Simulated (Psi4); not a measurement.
Frequency calculation of SiNH3Cl (part 1 of 3)

- system: SiNH3Cl, multiplicity 2, SMILES [NH][SiH2]Cl
- method: SVWN-RPA/6-31+G*, UKS (Psi4 1.11)

The geometry was optimised with SVWN-RPA/6-31+G*.

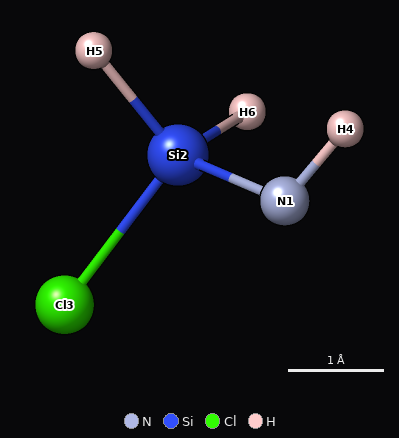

*The structure (ball-and-stick view, seen at a tilt; atoms are numbered from 1 in the order of the input).*

## Input file (clh3nsi.py)
```python
import psi4

psi4.set_memory(1600000000)
psi4.set_num_threads(1)
psi4.core.set_output_file('run.log', False)

with open('clh3nsi.xyz') as f:
    atoms = ''.join(f.readlines()[2:])
mol = psi4.geometry('0 2\n' + atoms + 'symmetry c1')

options = {'basis': '6-31+G*', 'reference': 'uks', 't': 600.0, 'rotational_symmetry_number': 1}
psi4.set_options(options)

result = psi4.frequency("svwn")
print('E =', round(result, 9))
```

## File clh3nsi.xyz
```
6
ClH3NSi
N     -1.101852    -0.633885    -0.542134
Si     0.331279     0.062844     0.116454
Cl     1.556028    -1.401223     0.849040
H     -1.766666     0.058674    -0.933235
H      1.088450     0.808287    -0.946661
H     -0.013135     0.987436     1.250349
```

Hardware: 1 thread of Intel Xeon @ 2.90GHz (Ice Lake), 16 GiB of memory available, shared host.

Launch command:
```bash
python clh3nsi.py
```

## The program's output
```
gradient() will perform analytic gradient computation.

   => Loading Basis Set <=

    Name: 6-31+G*
    Role: ORBITAL
    Keyword: BASIS

         ---------------------------------------------------------
                                   SCF
                              UKS Reference
                        1 Threads,   1525 MiB Core
         ---------------------------------------------------------

  ==> Geometry <==

    Molecular point group: c1
    Full point group: C1

    Geometry (in Angstrom), charge = 0, multiplicity = 2:

       Center              X                  Y                   Z               Mass
    ------------   -----------------  -----------------  -----------------  -----------------
         N           -1.696490260572     0.044454754270    -0.851265476549    14.003074004430
         SI          -0.263359260572     0.741183754270    -0.192677476549    27.976926534650
         CL           0.961389739428    -0.722883245730     0.539908523451    34.968852682000
         H           -2.361304260572     0.737013754270    -1.242366476549     1.007825032230
         H            0.493811739428     1.486626754270    -1.255792476549     1.007825032230
         H           -0.607773260572     1.665775754270     0.941217523451     1.007825032230

  Running in c1 symmetry.

  Rotational constants: A =      0.68502  B =      0.13605  C =      0.11838 [cm^-1]
  Rotational constants: A =  20536.27971  B =   4078.59422  C =   3549.02898 [MHz]
  Nuclear repulsion =  140.428698120577764

  Charge       = 0
  Multiplicity = 2
  Electrons    = 41
  Nalpha       = 21
  Nbeta        = 20

  ==> Algorithm <==

  SCF Algorithm Type is DF.
  DIIS enabled.
  MOM disabled.
  Fractional occupation disabled.
  Guess Type is SAD.
  Energy threshold   = 1.00e-08
  Density threshold  = 1.00e-08
  Integral threshold = 1.00e-12

  ==> Primary Basis <==

  Basis Set: 6-31+G*
    Blend: 6-31+G*
    Number of shells: 34
    Number of basis functions: 71
    Number of Cartesian functions: 71
    Spherical Harmonics?: false
    Max angular momentum: 2

  ==> DFT Potential <==

   => LibXC <=

    Version 7.1.2

   => Composite Functional: SVWN <=

    Slater exchange
    Vosko, Wilk & Nusair (VWN5_RPA)

    Deriv               =              1
    GGA                 =          FALSE
    Meta                =          FALSE

    Exchange Hybrid     =          FALSE
    MP2 Hybrid          =          FALSE

   => Exchange Functionals <=

    1.0000         XC_LDA_X

   => Correlation Functionals <=

    1.0000   XC_LDA_C_VWN_RPA

   => LibXC Density Thresholds  <==

    XC_LDA_C_VWN_RPA:  1.00E-15
    XC_LDA_X:  1.00E-15

   => Molecular Quadrature <=

    Radial Scheme          =       TREUTLER
    Pruning Scheme         =           NONE
    Nuclear Scheme         =       TREUTLER

    Blocking Scheme        =         OCTREE
    BS radius alpha        =              1
    Pruning alpha          =              1
    Radial Points          =             75
    Spherical Points       =            302
    Total Points           =         131521
    Total Blocks           =           1051
    Max Points             =            256
    Max Functions          =             70
    Weights Tolerance      =       1.00E-15

   => Loading Basis Set <=

    Name: (6-31+G* AUX)
    Role: JKFIT
    Keyword: DF_BASIS_SCF

  ==> Integral Setup <==

  DFHelper Memory: AOs need 0.021 GiB; user supplied 1.059 GiB.
  SCF_SUBTYPE=INCORE selected. In-core MEM_DF algorithm will be used.
  Using in-core AOs.

  ==> MemDFJK: Density-Fitted J/K Matrices <==

    J tasked:                   Yes
    K tasked:                    No
    wK tasked:                   No
    Memory [MiB]:              1084
    Algorithm:                 Core
    Schwarz Cutoff:           1E-12
    Mask sparsity (%):       0.6348
    Fitting Condition:        1E-10

   => Auxiliary Basis Set <=

  Basis Set: (6-31+G* AUX)
    Blend: HEAVY-AUG-CC-PVDZ-JKFIT
    Number of shells: 135
    Number of basis functions: 476
    Number of Cartesian functions: 476
    Spherical Harmonics?: false
    Max angular momentum: 3

  Cached 100.0% of DFT collocation blocks in 0.058 [GiB].

  Minimum eigenvalue in the overlap matrix is 2.2179509628E-03.
  Reciprocal condition number of the overlap matrix is 2.8727472628E-04.
    Using symmetric orthogonalization.

  ==> Pre-Iterations <==

  SCF Guess: Superposition of Atomic Densities via on-the-fly atomic UHF (no occupation information).

   -------------------------
    Irrep   Nso     Nmo
   -------------------------
     A         71      71
   -------------------------
    Total      71      71
   -------------------------

  ==> Iterations <==

                           Total Energy        Delta E     RMS |[F,P]|

   @DF-UKS iter SAD:  -803.58773931408291   -8.03588e+02   0.00000e+00
   @DF-UKS iter   1:  -803.11733222389284    4.70407e-01   1.59767e-02 DIIS/ADIIS
   @DF-UKS iter   2:  -797.07039026735674    6.04694e+00   3.12997e-02 DIIS/ADIIS
   @DF-UKS iter   3:  -803.85254800324788   -6.78216e+00   4.35158e-03 DIIS/ADIIS
   @DF-UKS iter   4:  -803.88218157425877   -2.96336e-02   2.39907e-03 DIIS/ADIIS
   @DF-UKS iter   5:  -803.90212679698936   -1.99452e-02   8.71624e-04 DIIS/ADIIS
   @DF-UKS iter   6:  -803.90383384294933   -1.70705e-03   6.60510e-04 DIIS/ADIIS
   @DF-UKS iter   7:  -803.90499682665347   -1.16298e-03   1.02043e-04 DIIS/ADIIS
   @DF-UKS iter   8:  -803.90502586724222   -2.90406e-05   2.95363e-05 DIIS
   @DF-UKS iter   9:  -803.90502870537898   -2.83814e-06   7.82120e-06 DIIS
   @DF-UKS iter  10:  -803.90502890005951   -1.94681e-07   2.34412e-06 DIIS
   @DF-UKS iter  11:  -803.90502891834797   -1.82885e-08   6.59787e-07 DIIS
   @DF-UKS iter  12:  -803.90502892018276   -1.83479e-09   8.11804e-08 DIIS
   @DF-UKS iter  13:  -803.90502892020618   -2.34195e-11   2.39473e-08 DIIS
   @DF-UKS iter  14:  -803.90502892020857   -2.38742e-12   3.61157e-09 DIIS
  Energy and wave function converged.

  ==> Post-Iterations <==

   Electrons on quadrature grid:
      Nalpha   =   21.0000010580 ; deviation = 1.058e-06
      Nbeta    =   19.9999916796 ; deviation = -8.320e-06
      Ntotal   =   40.9999927377 ; deviation = -7.262e-06

   @Spin Contamination Metric:   2.604628201E-03
   @S^2 Expected:                7.500000000E-01
   @S^2 Observed:                7.526046282E-01
   @S   Expected:                5.000000000E-01
   @S   Observed:                5.000000000E-01

    Orbital Energies [Eh]
    ---------------------

    Alpha Occupied:

       1A   -100.343854     2A    -65.205592     3A    -13.942028
       4A     -9.166137     5A     -7.024339     6A     -7.017044
       7A     -7.016720     8A     -5.098217     9A     -3.540672
      10A     -3.538491    11A     -3.537590    12A     -0.803691
      13A     -0.775708    14A     -0.524386    15A     -0.435004
      16A     -0.389850    17A     -0.386763    18A     -0.317445
      19A     -0.312389    20A     -0.293480    21A     -0.289489

    Alpha Virtual:

      22A     -0.055751    23A     -0.045803    24A     -0.023174
      25A      0.010725    26A      0.010811    27A      0.033178
      28A      0.048963    29A      0.049311    30A      0.074070
      31A      0.080904    32A      0.093223    33A      0.098224
      34A      0.113512    35A      0.114007    36A      0.133118
      37A      0.163667    38A      0.197028    39A      0.270854
      40A      0.272393    41A      0.332295    42A      0.416305
      43A      0.445432    44A      0.458202    45A      0.488185
      46A      0.579545    47A      0.590931    48A      0.606461
      49A      0.635901    50A      0.652811    51A      0.721847
      52A      0.769801    53A      0.782589    54A      0.815239
      55A      0.826462    56A      0.847236    57A      0.859578
      58A      0.870758    59A      1.002046    60A      1.041541
      61A      1.058797    62A      1.155039    63A      1.229528
      64A      1.568787    65A      1.687077    66A      1.722336
      67A      2.106529    68A      2.301772    69A      2.830902
      70A      3.625681    71A      4.176802

    Beta Occupied:

       1A   -100.343906     2A    -65.205801     3A    -13.925205
       4A     -9.166194     5A     -7.024419     6A     -7.017112
       7A     -7.016780     8A     -5.098385     9A     -3.540881
      10A     -3.538722    11A     -3.537763    12A     -0.788935
      13A     -0.757278    14A     -0.517396    15A     -0.421330
      16A     -0.384372    17A     -0.379474    18A     -0.315807
      19A     -0.305774    20A     -0.273123

    Beta Virtual:

      21A     -0.234357    22A     -0.053521    23A     -0.042079
      24A     -0.020444    25A      0.012482    26A      0.013880
      27A      0.033907    28A      0.051605    29A      0.059262
      30A      0.075805    31A      0.083586    32A      0.095913
      33A      0.099917    34A      0.117078    35A      0.122285
      36A      0.136060    37A      0.166698    38A      0.204022
      39A      0.271984    40A      0.274455    41A      0.335612
      42A      0.419030    43A      0.452190    44A      0.461507
      45A      0.488751    46A      0.579797    47A      0.591300
      48A      0.610987    49A      0.637499    50A      0.654489
      51A      0.728047    52A      0.774524    53A      0.783220
      54A      0.830631    55A      0.848673    56A      0.860854
      57A      0.868976    58A      0.882260    59A      1.010016
      60A      1.052698    61A      1.069060    62A      1.174372
      63A      1.235985    64A      1.617491    65A      1.717643
      66A      1.769888    67A      2.142998    68A      2.320158
      69A      2.833095    70A      3.662896    71A      4.176671

    Final Occupation by Irrep:
              A
    DOCC [    20 ]
    SOCC [     1 ]
    NA   [    21 ]
    NB   [    20 ]

  @DF-UKS Final Energy:  -803.90502892020857

   => Energetics <=

    Nuclear Repulsion Energy =            140.4286981205777636
    One-Electron Energy =               -1391.7147639073427854
    Two-Electron Energy =                 502.1499675434605479
    DFT Exchange-Correlation Energy =     -54.7689306769040911
    Empirical Dispersion Energy =           0.0000000000000000
    VV10 Nonlocal Energy =                  0.0000000000000000
    Total Energy =                       -803.9050289202085651

  UHF NO Occupations:
  HONO-2 :   19  A 1.9996583
  HONO-1 :   20  A 1.9995782
  HONO-0 :   21  A 1.0000000
  LUNO+0 :   22  A 0.0004218
  LUNO+1 :   23  A 0.0003417
  LUNO+2 :   24  A 0.0002565
  LUNO+3 :   25  A 0.0002452

Computation Completed

Properties will be evaluated at   0.000000,   0.000000,   0.000000 [a0]

Properties computed using the SCF density matrix

 Multipole Moments:

 ------------------------------------------------------------------------------------
     Multipole            Electronic (a.u.)      Nuclear  (a.u.)        Total (a.u.)
 ------------------------------------------------------------------------------------

 L = 1.  Multiply by 2.5417464519 to convert [e a0] to [Debye]
 Dipole X            :          2.8842548           -3.2013882           -0.3171334
 Dipole Y            :         -3.2302702            4.3239899            1.0937197
 Dipole Z            :          1.7052764           -1.9555633           -0.2502869
 Magnitude           :                                                    1.1659502

 ------------------------------------------------------------------------------------

	total time  =          4 seconds =       0.07 minutes

         ------------------------------------------------------------
                                   SCF GRAD
         ------------------------------------------------------------

  ==> Geometry <==

    Molecular point group: c1
    Full point group: C1

    Geometry (in Angstrom), charge = 0, multiplicity = 2:

       Center              X                  Y                   Z               Mass
    ------------   -----------------  -----------------  -----------------  -----------------
         N           -1.696490260572     0.044454754270    -0.851265476549    14.003074004430
         SI          -0.263359260572     0.741183754270    -0.192677476549    27.976926534650
         CL           0.961389739428    -0.722883245730     0.539908523451    34.968852682000
         H           -2.361304260572     0.737013754270    -1.242366476549     1.007825032230
         H            0.493811739428     1.486626754270    -1.255792476549     1.007825032230
         H           -0.607773260572     1.665775754270     0.941217523451     1.007825032230

  Nuclear repulsion =  140.428698120577764

  ==> Basis Set <==

  Basis Set: 6-31+G*
    Blend: 6-31+G*
    Number of shells: 34
    Number of basis functions: 71
    Number of Cartesian functions: 71
    Spherical Harmonics?: false
    Max angular momentum: 2

  ==> DFJKGrad: Density-Fitted SCF Gradients <==

    Gradient:                    1
    J tasked:                  Yes
    K tasked:                   No
    wK tasked:                  No
    Integrals threads:           1
    Memory [MiB]:             1144
    Schwarz Cutoff:          1E-12
    Fitting Condition:       1E-10

   => Auxiliary Basis Set <=

  Basis Set: (6-31+G* AUX)
    Blend: HEAVY-AUG-CC-PVDZ-JKFIT
    Number of shells: 135
    Number of basis functions: 476
    Number of Cartesian functions: 476
    Spherical Harmonics?: false
    Max angular momentum: 3

  ==> DFT Potential <==

   => LibXC <=

    Version 7.1.2

   => Composite Functional: SVWN <=

    Slater exchange
    Vosko, Wilk & Nusair (VWN5_RPA)

    Deriv               =              1
    GGA                 =          FALSE
    Meta                =          FALSE

    Exchange Hybrid     =          FALSE
    MP2 Hybrid          =          FALSE

   => Exchange Functionals <=

    1.0000         XC_LDA_X

   => Correlation Functionals <=

    1.0000   XC_LDA_C_VWN_RPA

   => LibXC Density Thresholds  <==

    XC_LDA_C_VWN_RPA:  1.00E-15
    XC_LDA_X:  1.00E-15

   => Molecular Quadrature <=

    Radial Scheme          =       TREUTLER
    Pruning Scheme         =           NONE
    Nuclear Scheme         =       TREUTLER

    Blocking Scheme        =         OCTREE
    BS radius alpha        =              1
    Pruning alpha          =              1
    Radial Points          =             75
    Spherical Points       =            302
    Total Points           =         131521
    Total Blocks           =           1051
    Max Points             =            256
    Max Functions          =             70
    Weights Tolerance      =       1.00E-15

  -Total Gradient:
     Atom            X                  Y                   Z
    ------   -----------------  -----------------  -----------------
       1       -0.000076643090    -0.000029897573    -0.000024809768
       2        0.000063564399     0.000019560042     0.000036324620
       3       -0.000078098329     0.000013793404    -0.000046238502
       4       -0.000005015412     0.000082204203    -0.000001455694
       5        0.000027492426    -0.000004376080    -0.000014192329
       6       -0.000018730843    -0.000012315039     0.000000876462

	total time  =          1 seconds =       0.02 minutes

  Based on options and gradient (rms=4.07E-05), recommend projecting translations and projecting rotations.
hessian() will perform analytic frequency computation.

   => Loading Basis Set <=

    Name: 6-31+G*
    Role: ORBITAL
    Keyword: BASIS

         ---------------------------------------------------------
                                   SCF
                              UKS Reference
                        1 Threads,   1525 MiB Core
         ---------------------------------------------------------

  ==> Geometry <==

    Molecular point group: c1
    Full point group: C1

    Geometry (in Angstrom), charge = 0, multiplicity = 2:
```

The Psi4 run behind this (6 atoms in its input) took 1.9 min of wall time on one thread of Intel Xeon Platinum 8375C (Ice Lake). The machine was shared with other jobs.
